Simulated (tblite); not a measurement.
Run report: C4H6F2O, relaxed scan

- system: C4H6F2O
- method: GFN2-xTB relaxed scan under a harmonic restraint, gas phase (tblite 0.8.0)

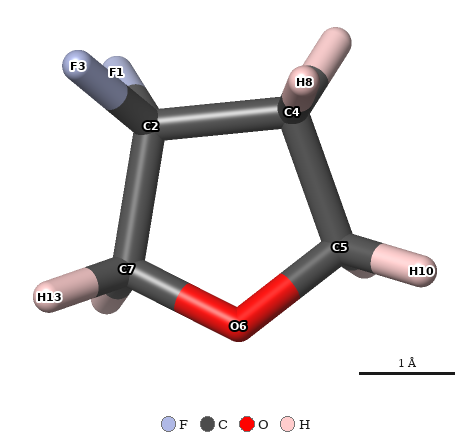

**Figure 1.** The structure (stick view, seen at a tilt; atoms are numbered from 1 in the order of the input).

**The input**
```
{"job": {"xc": "GFN2-xTB", "basis": "xTB", "coordinate": [["t", [3, 4, 5, 6], 1.0]], "kind": "drive"}, "charge": 0, "multiplicity": 1}
F     -1.850103    -0.627965    -0.775274
C     -1.003594    -0.192385     0.199308
F     -1.805338     0.024366     1.274988
C     -0.241292     1.065609    -0.218978
C      1.175416     0.523902    -0.439281
O      1.310809    -0.543241     0.477434
C      0.089794    -1.237889     0.489290
H     -0.268871     1.777690     0.605059
H     -0.676411     1.515406    -1.107888
H      1.959886     1.246789    -0.220723
H      1.288795     0.157193    -1.469553
H      0.055996    -2.004068    -0.298210
H     -0.039476    -1.704921     1.466101
```

The first line tells a small driver script what to run in tblite; the rest is the geometry in Å.

Machine: 1 CPU thread, shared host.

Launched with:
```bash
OMP_NUM_THREADS=1 python <driver script> task.json out
```

**What the program printed**
```
point  coordinate     E/eV
  0     27.100     -684.72484
  1     13.700     -684.67957
  2     -0.000     -684.66150
  3    -13.600     -684.68138
  4    -26.900     -684.71612
  5    -39.900     -684.75349
```

**Summary**

```tsv
quantity	value
outcome	converged
wall time	0.93 s
peak memory	0.19 GiB
```

Hardware: one thread of Arm Neoverse N1. The machine was shared with other jobs.
